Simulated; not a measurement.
**Changed inputs in constrained RPA: BaFeO3 (cubic perovskite) (Pm-3m)**

Wanted: the sensitivity and cost of U and J for BaFeO3 (cubic perovskite) (Pm-3m).

Main program and level: unnamed code; constrained RPA on LDA, plane waves, PAW.

## 1. Starting point

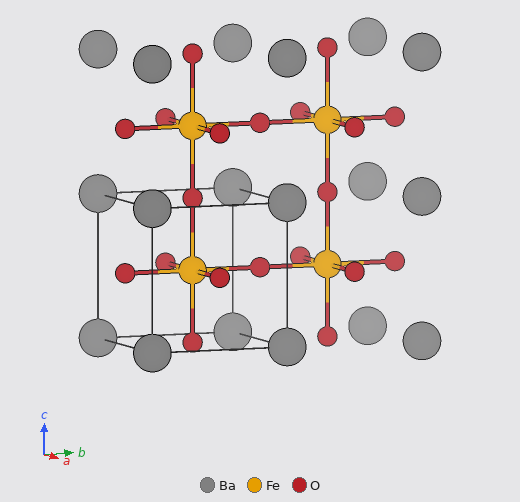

The cell as given, slightly off an axis (barium grey, iron orange, oxygen red). 1×2×2 cells are drawn. Some periodic images of atoms are drawn too.

The structure was relaxed with LDA. The structure type comes from a generator and need not be one that this composition takes. The structure was generated from a model, not taken from a measurement. The runs that relaxed it are not among those shown. The program's search for lower electronic states was switched off, so nothing shows that the state found is the lowest. Spin-orbit coupling is left out unless a step names it. The default PAW set here is soft_2. Its files were made with PBE.

## 2. Base: Fe d + anion p, bands v11 to c3, 4×4×4 mesh, medium accuracy

Constrained RPA screens the interaction with every transition except those inside the target bands, which a later many-body model would treat itself.

input.yaml reads:

```yaml
crystal:
  lattice:
    - [0.0, -3.7943893, 0.0]
    - [0.0, 0.0, 3.7943893]
    - [-3.7943893, 0.0, 0.0]
  atoms:
    - { symbol: Ba, position: [0.0, 0.0, 0.0] }
    - { symbol: Fe, position: [0.5, 0.5, 0.5] }
    - { symbol: O, position: [0.5, 0.5, 0.0] }
    - { symbol: O, position: [0.5, 0.0, 0.5] }
    - { symbol: O, position: [0.0, 0.5, 0.5] }
kpoints:
  mp_grid: { grid: [6, 6, 6] }
hamiltonian:
  xc: lda
scf:
  occupations: { method: gaussian, width: 0.08 }
  n_extra_bands: 19
  max_iter: 150
  lower_state_search: "off"
output:
  crpa:
    kmesh: [4, 4, 4]
    target_bands: [v11, c3]
    projections: [{ species: Fe, l: d, shell: 3 }, { species: O, l: p, shell: 2 }]
  local_orbitals:
    kmesh: [8, 8, 8]
    orbitals: [{ species: Fe, l: d, shell: 3 }, { species: O, l: p, shell: 2 }]
    window: { bands: [v11, c3] }
    seedname: lo
```

Run with:

```console
$ dft run input.yaml --threads 4 --pin off --max-ram 9216MiB --backend cpu --events-out ev --progress --plain --runs-dir out
```

Numbers of over 12 decimals in the logs are rounded to 6 here.

Output:

```text
scf.n_extra_bands = 19 over 22 filled bands (N_el = 44.0): the run solves 41 bands
Engine: dft, aarch64-unknown-linux-gnu
Pseudopotentials: kind: paw
Pseudopotential: Ba, paw, valence charge 10, recommended cutoff 420 eV (normal), Ba.paw
Pseudopotential: Fe, paw, valence charge 16, recommended cutoff 420 eV (normal), Fe.paw
Pseudopotential: O, paw, valence charge 6, recommended cutoff 420 eV (normal), O.paw
Functional definition: SPW92
  exchange = slater_x
  correlation = pw_c
Crystal: 5 atoms, lattice volume = 54.629 Å³
Basis set: ecut = 420 eV, 1045 PW (Γ)
Bands: 41, of which v1, the nominal top of the filled ones, is band 22 counted from 1 (21 counted from 0)
Symmetry: 48 space group operations
Space group: Pm-3m (ITA 221), of the structure as read, at distance tolerance 3.8e-5 Å
k-points: 20 of 216
Non-local potential: Ba, projectors of the file, l = 0: 3, l = 1: 2, l = 2: 2, l = 3: 2
Non-local potential: Fe, projectors of the file, l = 0: 3, l = 1: 2, l = 2: 3, l = 3: 1
Non-local potential: O, projectors of the file, l = 0: 2, l = 1: 2, l = 2: 1
PAW form: soft (Blöchl's): semilocal exchange-correlation on the pseudo side does not see the compensation charge
PAW frozen core: Ba, regenerated for the run's functional, and the local potential with it (the file was generated under x = pbe(κ = 0.804, μ = 0.219515), c = pbe(β = 0.066725))
PAW frozen core: Fe, regenerated for the run's functional, and the local potential with it (the file was generated under x = pbe(κ = 0.804, μ = 0.219515), c = pbe(β = 0.066725))
PAW frozen core: O, regenerated for the run's functional, and the local potential with it (the file was generated under x = pbe(κ = 0.804, μ = 0.219515), c = pbe(β = 0.066725))
PAW one-centre angular grid: Ba, 194 points (default); XC on 64 Gauss nodes
PAW one-centre angular grid: Fe, 590 points (default); XC on 64 Gauss nodes
PAW one-centre angular grid: O, 110 points (default); XC on 64 Gauss nodes
Initial density: superposition of atomic densities (neutral atoms: chi_scale 0, normalization atom), corrected by the library's trained network
Initial wavefunctions: pseudopotential atomic-orbital guess
Functional: x = slater, c = lda
SCF iter   1: F=—  HF=-11867.362705 eV  |F-HF|=—  |Δ(HF+E_count)|=         —  Δρ=2.05e-2  dr2=1.89e-1  ethr=1.77e-3  ⟨swp⟩=6.7  Hψ=4172  notcnv=0  defer=141
preconditioner: auto → Kerker (q_TF=auto, 2.632 Å⁻¹)  [metal: Δε(μ)=0.020 eV  Ē_g=17.485 eV  σ=0.080 eV  W_gap=0.14  n_scr=18 (ndim 8)  ℏωp=30.1 eV  f_vac=0.000  D(μ)=8.70/eV (n_scr^D=146)]
SCF iter   2: F=—  HF=-11867.324202 eV  |F-HF|=—  |Δ(HF+E_count)|=   3.85e-2  Δρ=1.08e-2  dr2=6.16e-2  ethr=4.31e-4  ⟨swp⟩=2.0  Hψ=1190  notcnv=0  defer=235
[...]
--- Per-component energies (eV) ---
  E_band       = -217.997580
  E_kinetic    = 1046.559017
  E_local      = -3941.583368  (includes V_loc(G=0)·N_el)
  E_nonlocal   = 428.270916
  E_hartree    = 1628.586975
  E_xc         = -505.327554
  E_vxc        = -572.055178  (∫ρ·V_xc dr)
  E_paw        = -6798.259983  (= ΣΔE_a)
  E_vpaw       = -436.357888  (= ΣTr[D̂ρ^β])
  E_aug_tail   = 0.008609  (compensation charges beyond the density's cutoff)
  E_ewald      = -3726.512596
  E_core_change = 0.974816  (= ΣΔE_core)
  E_smearing   = -0.027299  (= −TS)
  E_closure    = -0.000000  (closes the sum)
  Σ components = -11867.310467   (vs F -11867.310467, Δ=0.00e0)
--- Band table (eV; the first three rows and the last of 20) ---
  k-point 0: bands = [... 18 lower, 10.9897, 10.9897, 11.8734, 11.8734, 11.8734, 12.3439, 12.3439, 17.3529, ... 15 higher]
  k-point 1: bands = [... 18 lower, 11.0357, 11.2407, 11.2407, 12.1186, 12.1186, 12.3484, 13.3304, 17.9236, ... 15 higher]
  k-point 2: bands = [... 18 lower, 10.9949, 10.9949, 11.0246, 12.3539, 12.7308, 12.7308, 14.2771, 19.1128, ... 15 higher]
  k-point 19: bands = [... 18 lower, 11.8209, 11.8209, 13.5349, 13.5349, 13.5349, 16.6391, 16.6391, 19.6055, ... 15 higher]
--- cRPA (band scheme, projected local orbitals): target bands 12..25 (1-based), 14 Wannier function(s), 4×4×4 mesh, 50 bands' worth read of 55 solved, ecut_chi 136.0 eV, v(q+G=0) probe_charge, pair densities all_electron ---
  bands read: the sum over 50 bands ends inside a degenerate multiplet in 8 slots, whose members it reads at an even weight; the widest, k=42: bands 49 to 51 (counted from 1) at 2/3 each
  χ-basis size per q: N_G = 184..208
  window electrons = 22.0000, filled by tetrahedron_uncorrected; constrained ε̄⁻¹(q = 0, 0) head = 0.314267; min gauge Gram eig = 0.7488
  Kanamori averages over each shell's own Wannier functions (sites counted from 0, functions from 1):
  Each shell's averages of U are screened by what lies outside the whole window alone: parameters of one model of all the shells.
    Site 1, 3D, 5 of 5 d orbitals (Wannier functions 1, 2, 3, 4, 5; wannier90's mr 1, 2, 3, 4, 5):
      screened: U = 10.4905 eV, U' = 9.0505 eV, J = 0.7234 eV
      screened, to within: U = 3.9e-2 eV, U' = 3.9e-2 eV, J = 1.5e-3 eV
      bare: V = 24.3932 eV, V' = 22.6531 eV, J = 0.8592 eV
    Site 2, 2P, 3 of 3 p orbitals (Wannier functions 6, 7, 8; wannier90's mr 1, 2, 3):
      screened: U = 7.0277 eV, U' = 5.6562 eV, J = 0.6810 eV
      screened, to within: U = 1.4e-2 eV, U' = 1.3e-2 eV, J = 1.5e-3 eV
      bare: V = 18.3518 eV, V' = 16.5966 eV, J = 0.8698 eV
    Site 3, 2P, 3 of 3 p orbitals (Wannier functions 9, 10, 11; wannier90's mr 1, 2, 3):
      screened: U = 7.0277 eV, U' = 5.6562 eV, J = 0.6810 eV
      screened, to within: U = 1.4e-2 eV, U' = 1.3e-2 eV, J = 1.5e-3 eV
      bare: V = 18.3518 eV, V' = 16.5966 eV, J = 0.8698 eV
    Site 4, 2P, 3 of 3 p orbitals (Wannier functions 12, 13, 14; wannier90's mr 1, 2, 3):
      screened: U = 7.0277 eV, U' = 5.6562 eV, J = 0.6810 eV
      screened, to within: U = 1.4e-2 eV, U' = 1.3e-2 eV, J = 1.5e-3 eV
      bare: V = 18.3518 eV, V' = 16.5966 eV, J = 0.8698 eV
  Hermiticity witness max|P − P†| over intra, direct and exchange elements: 7.11e-15 eV (screened), 8.88e-16 eV (bare)
  Reality witness max|Im| over intra, direct and exchange elements: 3.67e-8 eV (screened), 1.12e-8 eV (bare)
[key lines of the parts left out:]
SCF converged after 7 iterations
Free energy (F): -11867.310467 eV
Fermi energy:    12.819420 eV
```

The job ended after 3.3 min (4 threads of Arm Neoverse V2, shared host; peak memory 0.73 GiB; 12 min of CPU time).

Reading the cycles: dr2 is the Hartree energy of the density residual (eV), the measure of convergence; HF is the Harris–Foulkes estimate of the energy, which meets the free energy F at convergence.

Numbers from this step:

- U: 10.49 eV
- U prime (inter-orbital): 9.050 eV
- J: 0.7234 eV
- bare V: 24.39 eV
- bare J: 0.8592 eV
- stated bound on U: 0.03891 eV
- U over bare V: 0.4301
- electrons in the window: 22.00
- head of the constrained inverse dielectric matrix: 0.3143
- least eigenvalue of the projection's overlap: 0.7488
- target functions: 14
- bands in the sums: 50
- r.m.s. miss of the model bands: 1.97e-4 eV
- width of the target bands: 11.19 eV
- weight of the projected orbitals in the window: 0.9313

On the Fe d shell, screening brings the on-site interaction from 24.4 eV down to U = 10.49 eV.

## 3. Changed: 2×2×2 mesh

input.yaml, the sections that differ from step 2:

```yaml
output:
  crpa:
    kmesh: [2, 2, 2]
    target_bands: [v11, c3]
    projections: [{ species: Fe, l: d, shell: 3 }, { species: O, l: p, shell: 2 }]
# crystal, kpoints, hamiltonian, scf: as in step 2
```

Output:

```text
[...]
Crystal: 5 atoms, lattice volume = 54.629 Å³
Basis set: ecut = 420 eV, 1045 PW (Γ)
Bands: 41, of which v1, the nominal top of the filled ones, is band 22 counted from 1 (21 counted from 0)
Symmetry: 48 space group operations
[...]
k-points: 20 of 216
[...]
SCF iter   1: F=—  HF=-11867.362705 eV  |F-HF|=—  |Δ(HF+E_count)|=         —  Δρ=2.05e-2  dr2=1.89e-1  ethr=1.77e-3  ⟨swp⟩=6.7  Hψ=4172  notcnv=0  defer=141
[...]
SCF iter   7: F=-11867.310467 eV  HF=-11867.310467 eV  |F-HF|=6.45e-9  |Δ(HF+E_count)|=   4.70e-7  Δρ=1.09e-5  dr2=3.81e-8  ethr=2.27e-10  ⟨swp⟩=9.8  Hψ=4176  notcnv=0
SCF 1 converged in 7 iterations: F = -11867.310467 eV  dr2 = 3.81e-8
[...]
NSCF: frozen V_eff on 4 k-points
[...]
cRPA screening: q 1/8
cRPA screening: q 2/8
cRPA screening: q 5/8 (q-point 4)
cRPA screening: q 8/8
SCF converged after 7 iterations
Free energy (F): -11867.310467 eV
[...]
χ-basis size per q: N_G = 192..208
[...]
screened: U = 10.5776 eV, U' = 9.1288 eV, J = 0.7257 eV
      screened, to within: U = 2.0e-2 eV, U' = 2.0e-2 eV, J = 1.4e-3 eV
      bare: V = 24.5228 eV, V' = 22.7782 eV, J = 0.8620 eV
    Site 2, 2P, 3 of 3 p orbitals (Wannier functions 6, 7, 8; wannier90's mr 1, 2, 3):
      screened: U = 7.0627 eV, U' = 5.6735 eV, J = 0.6890 eV
      screened, to within: U = 9.9e-3 eV, U' = 9.9e-3 eV, J = 1.3e-3 eV
      bare: V = 18.6764 eV, V' = 16.9006 eV, J = 0.8781 eV
    Site 3, 2P, 3 of 3 p orbitals (Wannier functions 9, 10, 11; wannier90's mr 1, 2, 3):
      screened: U = 7.0627 eV, U' = 5.6735 eV, J = 0.6890 eV
      screened, to within: U = 9.9e-3 eV, U' = 9.9e-3 eV, J = 1.3e-3 eV
      bare: V = 18.6764 eV, V' = 16.9006 eV, J = 0.8781 eV
    Site 4, 2P, 3 of 3 p orbitals (Wannier functions 12, 13, 14; wannier90's mr 1, 2, 3):
      screened: U = 7.0627 eV, U' = 5.6735 eV, J = 0.6890 eV
      screened, to within: U = 9.9e-3 eV, U' = 9.9e-3 eV, J = 1.3e-3 eV
      bare: V = 18.6764 eV, V' = 16.9006 eV, J = 0.8781 eV
[...]
[key lines of the parts left out:]
Fermi energy:    12.819420 eV
```

Elapsed: 17 s, on 4 threads; peak memory 0.59 GiB.

This step gave:

```
U                                                 : 10.58 eV
U prime (inter-orbital)                           : 9.129 eV
J                                                 : 0.7257 eV
bare V                                            : 24.52 eV
bare J                                            : 0.8620 eV
stated bound on U                                 : 0.01916 eV
U over bare V                                     : 0.4313
electrons in the window                           : 22.00
head of the constrained inverse dielectric matrix : 0.2998
least eigenvalue of the projection's overlap      : 0.7488
target functions                                  : 14
bands in the sums                                 : 50
width of the target bands                         : 11.19 eV
weight of the projected orbitals in the window    : 0.9313
```

On the Fe d shell, screening brings the on-site interaction from 24.5 eV down to U = 10.58 eV.

## 4. Changed: sums over states

Changes to input.yaml since step 3:

```diff
@@ -22,4 +22,7 @@
   crpa:
-    kmesh: [2, 2, 2]
+    kmesh: [4, 4, 4]
     target_bands: [v11, c3]
     projections: [{ species: Fe, l: d, shell: 3 }, { species: O, l: p, shell: 2 }]
+    accuracy: sum_over_states
+    n_empty_bands: 22
+    ecut_chi: 250
```

Output:

```text
[...]
Crystal: 5 atoms, lattice volume = 54.629 Å³
Basis set: ecut = 420 eV, 1045 PW (Γ)
Bands: 41, of which v1, the nominal top of the filled ones, is band 22 counted from 1 (21 counted from 0)
Symmetry: 48 space group operations
[...]
k-points: 20 of 216
[...]
screened: U = 7.7477 eV, U' = 6.1302 eV, J = 0.8009 eV
      bare: V = 18.3518 eV, V' = 16.5966 eV, J = 0.8698 eV
    Site 3, 2P, 3 of 3 p orbitals (Wannier functions 9, 10, 11; wannier90's mr 1, 2, 3):
      screened: U = 7.7477 eV, U' = 6.1302 eV, J = 0.8009 eV
      bare: V = 18.3518 eV, V' = 16.5966 eV, J = 0.8698 eV
    Site 4, 2P, 3 of 3 p orbitals (Wannier functions 12, 13, 14; wannier90's mr 1, 2, 3):
      screened: U = 7.7477 eV, U' = 6.1302 eV, J = 0.8009 eV
      bare: V = 18.3518 eV, V' = 16.5966 eV, J = 0.8698 eV
[...]
[key lines of the parts left out:]
SCF converged after 7 iterations
Free energy (F): -11867.310467 eV
Fermi energy:    12.819420 eV
```

Elapsed: 21 s, on 4 threads; peak memory 0.65 GiB.

This variant gives U = 12.99 eV against 10.49 eV. It is a finite sum over empty states with no bound on its error and stays out of the table below.

## 5. Changed: accuracy high

Changes to input.yaml since step 4:

```diff
@@ -25,4 +25,2 @@
     projections: [{ species: Fe, l: d, shell: 3 }, { species: O, l: p, shell: 2 }]
-    accuracy: sum_over_states
-    n_empty_bands: 22
-    ecut_chi: 250
+    accuracy: high
```

Output:

```text
[...]
Crystal: 5 atoms, lattice volume = 54.629 Å³
Basis set: ecut = 420 eV, 1045 PW (Γ)
Bands: 41, of which v1, the nominal top of the filled ones, is band 22 counted from 1 (21 counted from 0)
Symmetry: 48 space group operations
[...]
k-points: 20 of 216
[...]
screened: U = 7.0313 eV, U' = 5.6590 eV, J = 0.6813 eV
      screened, to within: U = 7.1e-4 eV, U' = 7.1e-4 eV, J = 9.5e-5 eV
      bare: V = 18.3518 eV, V' = 16.5966 eV, J = 0.8698 eV
    Site 4, 2P, 3 of 3 p orbitals (Wannier functions 12, 13, 14; wannier90's mr 1, 2, 3):
      screened: U = 7.0313 eV, U' = 5.6590 eV, J = 0.6813 eV
      screened, to within: U = 7.1e-4 eV, U' = 7.1e-4 eV, J = 9.5e-5 eV
      bare: V = 18.3518 eV, V' = 16.5966 eV, J = 0.8698 eV
[...]
[key lines of the parts left out:]
SCF converged after 7 iterations
Free energy (F): -11867.310467 eV
Fermi energy:    12.819420 eV
```

Wall time 6.2 min (4 threads); peak memory 0.81 GiB; 24 min of CPU time.

Numbers from this step:

* U: 10.50 eV
* U prime (inter-orbital): 9.063 eV
* J: 0.7237 eV
* bare V: 24.39 eV
* bare J: 0.8592 eV
* stated bound on U: 0.001673 eV
* U over bare V: 0.4306
* electrons in the window: 22.00
* head of the constrained inverse dielectric matrix: 0.3143
* least eigenvalue of the projection's overlap: 0.7488
* target functions: 14
* bands in the sums: 50
* width of the target bands: 11.19 eV
* weight of the projected orbitals in the window: 0.9313

On the Fe d shell, screening brings the on-site interaction from 24.4 eV down to U = 10.50 eV.

[end of part 1 of 2]

[Paths, hosts, dates, memory and timing lines, banners, echoed tables and standing remarks are left out of the program output.]

[Logs are printed without paths, hosts, clocks, repeated set-up lines and the standing remarks that a program may print on its own settings, such as how far it seeks lower states.]

[Runs of the session that timed out or met a known fault of the program may be left out.]

[Hosts, paths, dates, database ids (printed as entryN), source tags and the programs' standing remarks are cut or masked in the printed files.]
